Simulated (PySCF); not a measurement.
```xyz
16
charge 0, multiplicity 1
C    -2.9303    0.6129    2.3728
C    -2.2657    0.1428    1.3533
C    -2.9973   -0.4627    0.1032
C    -0.8583   -0.2767    1.7324
C     0.2104   -0.3571    0.8348
F     1.4594   -0.7783    1.3469
C     0.2910   -0.1357   -0.6193
N     1.3216   -0.4123   -1.1700
H    -3.9710    0.7444    2.1608
H    -2.5441    0.9876    3.2793
H    -4.1335   -0.6238    0.2084
H    -2.8000    0.3684   -0.5900
H    -2.4790   -1.3786   -0.1838
H    -0.7380   -0.4351    2.9321
H    -0.5435    0.1641   -1.2700
H     1.9959   -0.8125   -0.5454
```

Geometry: a frame of a GFN2-xTB molecular-dynamics simulation, not a minimum.

What structure does this define?

Formula C₆H₈FN. Its SMILES string is `[H]/N=C\C(F)=C/C(=C)C`. It has no ring. Among its groups: alkene, imine, C–F bond. Coordination, clear cases only: 4 C trigonal planar; 1 C tetrahedral; 1 N bent.

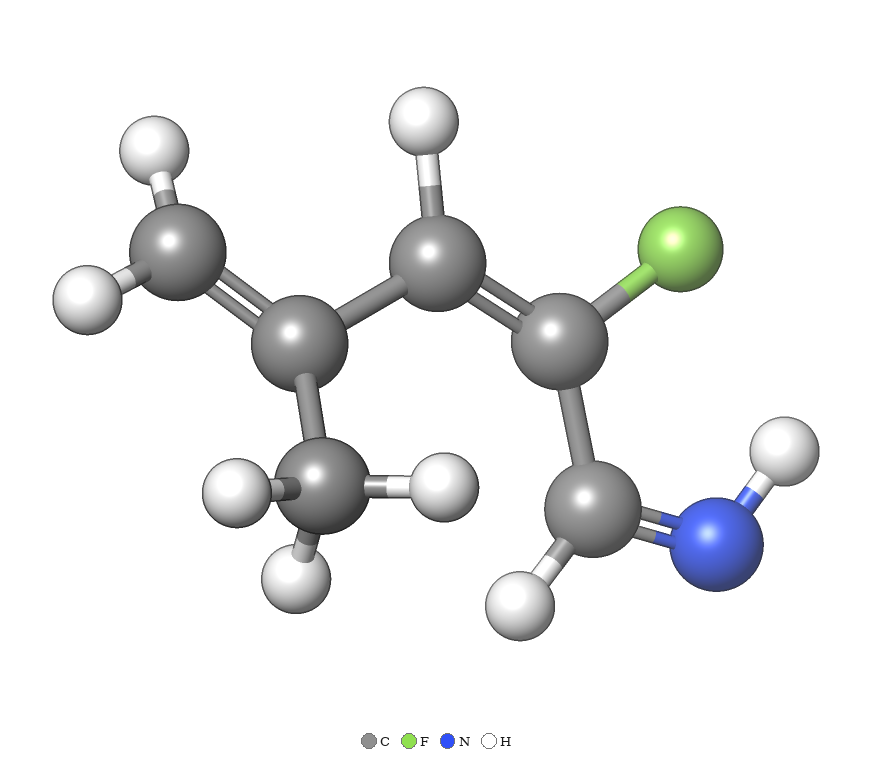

The PBE0/pcSseg-1 NMR shielding run behind this (16 atoms in its input) took 18 s on one thread of AMD EPYC 7B13, with a peak memory of 0.81 GiB. The host was shared, so the time is rough.
